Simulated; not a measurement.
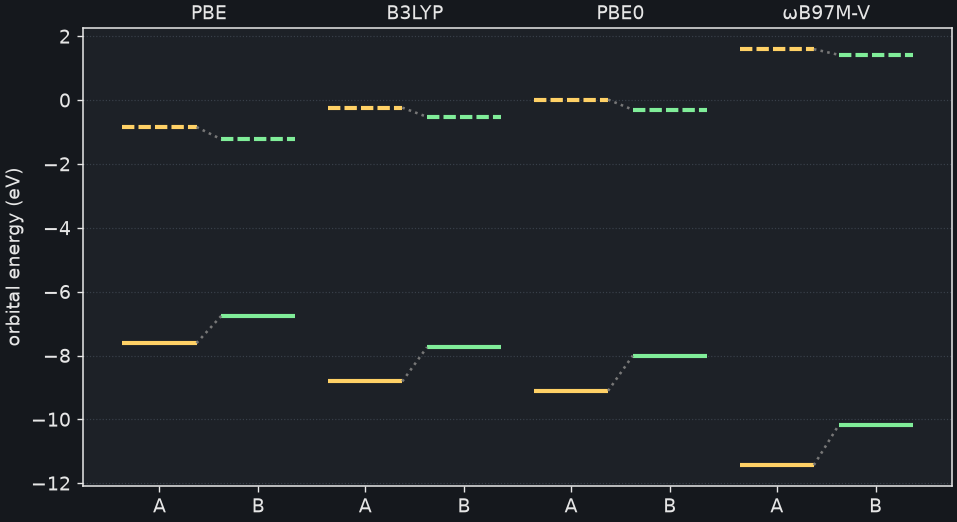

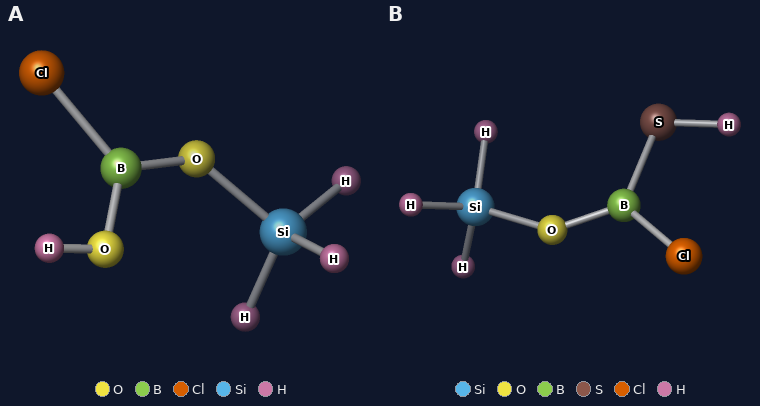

One change: A, BSiH₄O₂Cl (SMILES OB(Cl)O[SiH3]), becomes B, BSiH₄SOCl (SMILES [SiH3]OB(S)Cl). OH on B is replaced by SH. HOMO (solid) and LUMO (dashed) computed in def2-TZVPP at PBE0-D4/def2-TZVP geometries, both minima by their frequencies, gas phase. Empty levels above zero depend strongly on the basis.

> What does the change do to HOMO and LUMO?

PBE: the HOMO rises by 0.85 eV, the LUMO falls by 0.38 eV, and the separation goes from 6.77 to 5.53 eV. B3LYP: the HOMO rises by 1.07 eV, the LUMO falls by 0.29 eV, and the separation goes from 8.58 to 7.22 eV. PBE0: the HOMO rises by 1.10 eV, the LUMO falls by 0.32 eV, and the separation goes from 9.12 to 7.70 eV. ωB97M-V: the HOMO rises by 1.25 eV, the LUMO falls by 0.18 eV, and the separation goes from 13.03 to 11.61 eV.

> Do the functionals agree on the effect?

They agree on the direction for both levels; the HOMO shift lies between 0.85 and 1.25 eV and the LUMO shift between −0.38 and −0.18 eV, while the separations themselves differ by up to 6.3 eV between functionals.

Caveats: one conformer of each flexible molecule.
